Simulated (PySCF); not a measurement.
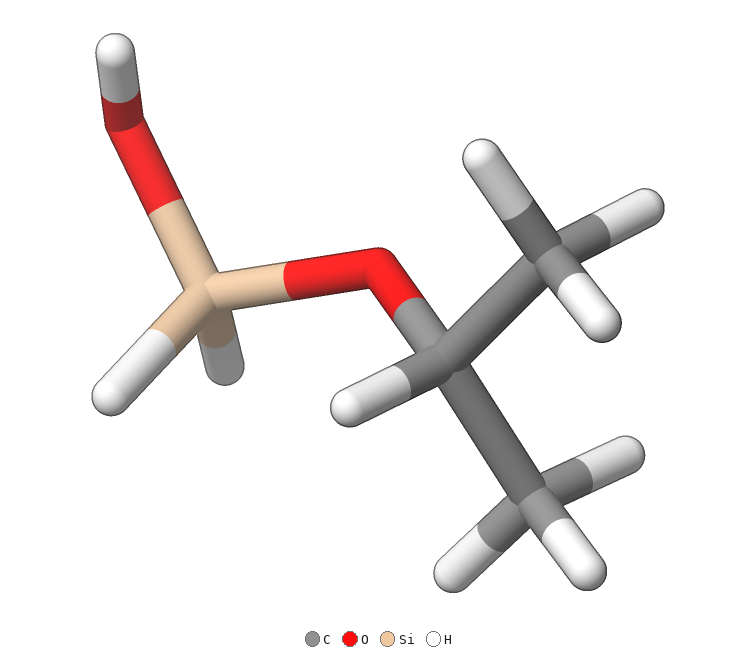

The picture shows a molecular structure as a stick model.

Description:

Formula C₃H₁₀O₂Si. As SMILES it reads `CC(C)O[SiH2]O`. It has no ring. Among its groups: Si–H bond, Si–O bond. The point group is C1. Coordination: 3 C tetrahedral; 2 O bent; 1 Si tetrahedral.

More results for the same structure follow; atom numbers are the same in all pictures, views and colours differ. The geometry was computed by an optimisation with PBE0-D3(BJ)/def2-SVP. No frequency run is at hand to confirm it as a minimum.

Geometry

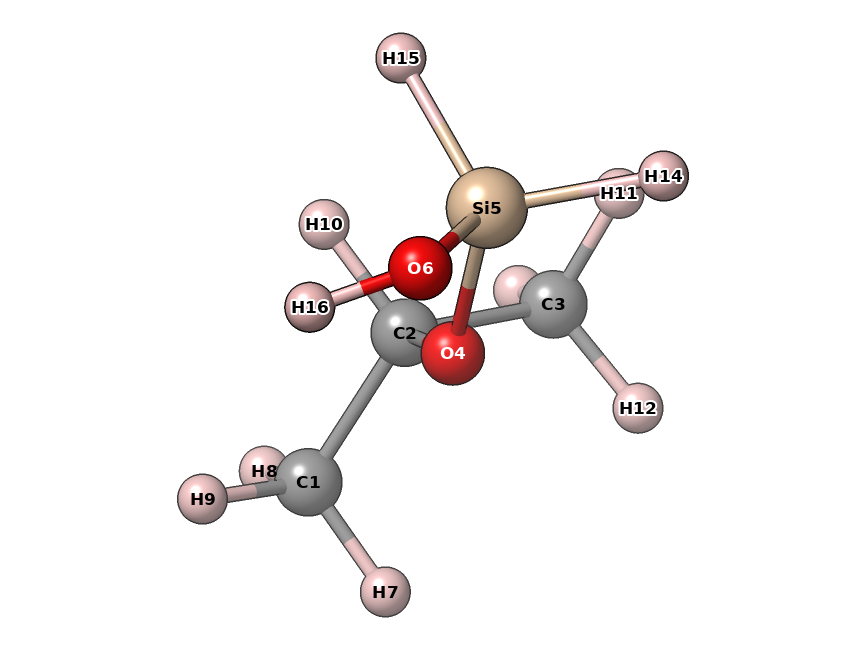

C2 lies behind O4. The molecule seen a little off the O4–C2 bond, O4 in front. Atoms fade into the background with distance from the viewer. No frequency run is at hand to confirm it as a minimum.

What is the torsion angle Si5–O4–C2–C1? The sign is positive where the front bond must turn clockwise to cover the back bond.

Answer. −152°, antiperiplanar (anti).

Dipole moment

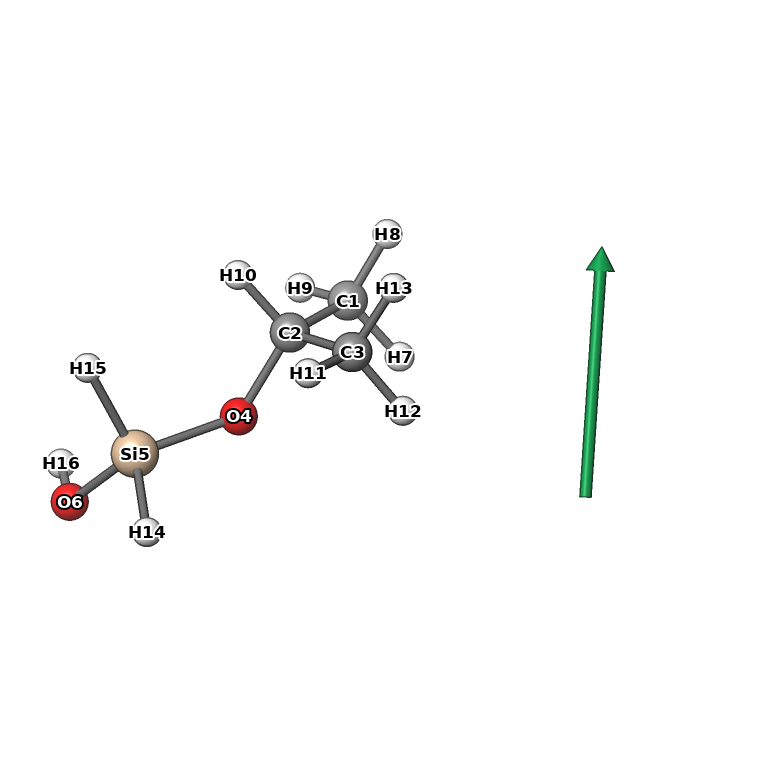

The arrow beside the molecule shows the direction of the dipole moment, from the negative to the positive end (its length means nothing). No frequency run is at hand to confirm it as a minimum. Method: PBE0/STO-3G, gas phase (PySCF 2.14.0).

Estimate the dipole moment.

Answer. 1.55 D; it points from the side of H14 to the side of H8 (the outermost atoms at the two ends).

NMR shielding

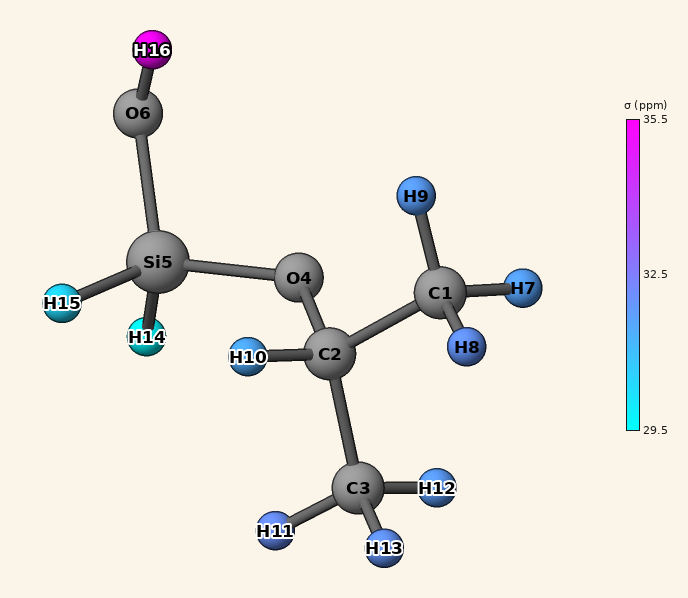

Atoms are coloured by their isotropic NMR shieldings (H only, the others grey). No frequency run is at hand to confirm it as a minimum. Properties computed with GIAO PBE0/STO-3G NMR shielding, non-relativistic, gas phase (PySCF 2.14.0).

Give the isotropic NMR shieldings of the H atoms atom by atom.

```
atom  σ (ppm)
  H7    31.60
  H8    31.93
  H9    31.68
 H10    31.40
 H11    32.05
 H12    31.72
 H13    31.91
 H14    29.63
 H15    30.36
 H16    35.43
```

Quadrupole coupling

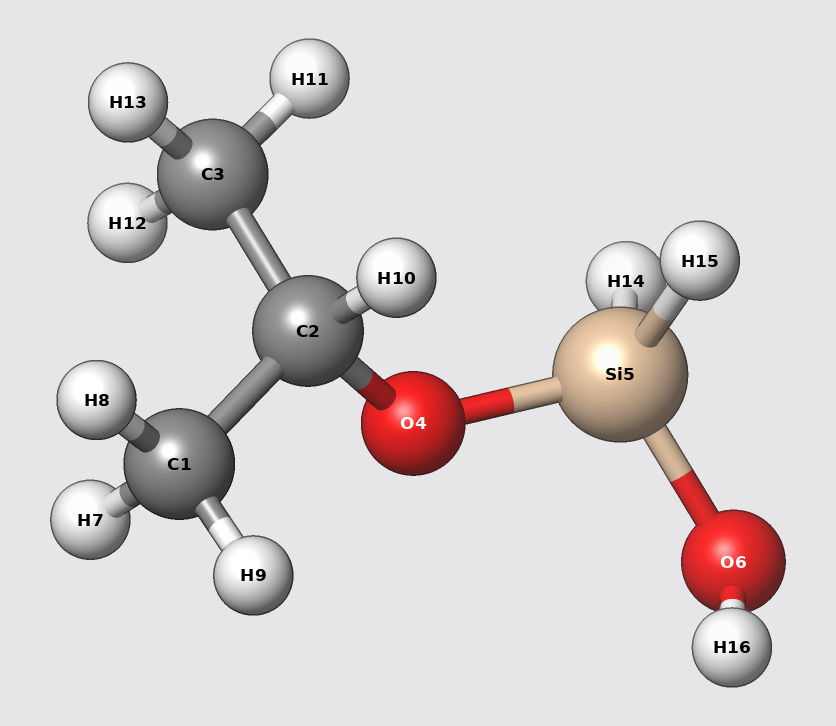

No frequency run is at hand to confirm it as a minimum. Electric field gradients from the ground-state density, PBE0/def2-SVP (PySCF 2.14.0), non-relativistic apart from any core potentials.

Give the largest field-gradient component, the quadrupole coupling constant and the asymmetry for 17O at O4 (Q = −25.6 mb), 17O at O6 (Q = −25.6 mb), 2H at H7 (Q = 2.86 mb), 2H at H8 (Q = 2.86 mb).

```tsv
atom	V_zz (a.u.)	e²qQ/h (MHz)	η
O4	1.555	−9.35	0.36
O6	1.424	−8.57	0.56
H7	0.298	0.201	0.02
H8	0.301	0.202	0.02
```

Wall time of the runs with 16 atoms in the input: PBE0/STO-3G NMR shielding, 6.9 s; PBE0/def2-SVP NMR shielding, 24 s; PBE0-D3(BJ)/def2-SVP geometry optimisation, 2.2 min. They ran on one thread (processor not recorded). The times give a sense of scale, and aren't a controlled comparison.
